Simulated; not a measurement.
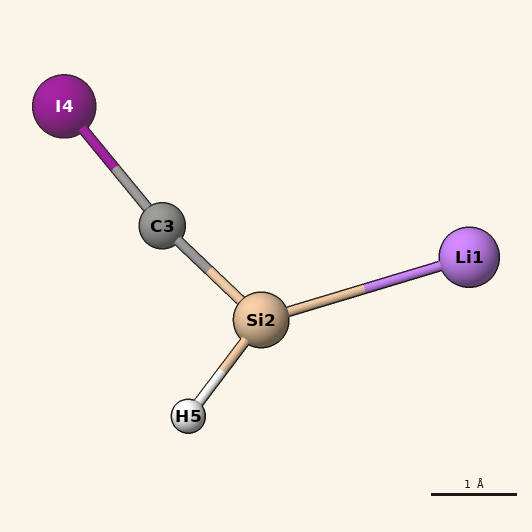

Charge +1, singlet. The geometry was computed by an optimisation with PBE-D4/def2-SVP. No frequency run is at hand to confirm it as a minimum.

### How are the neighbours of atom 2 arranged?

Si2 has 3 neighbours (Li1 at 2.58, C3 at 1.72, H5 at 1.51 Å); the arrangement is trigonal planar.

### What is the geometry at C3?

C3 has 2 neighbours (Si2 at 1.72, I4 at 1.96 Å); the arrangement is linear.

The run behind this (5 atoms in its input) took 16 s (wall time) on 2 threads of Arm Neoverse V1. The host was shared, and the program was a development build.
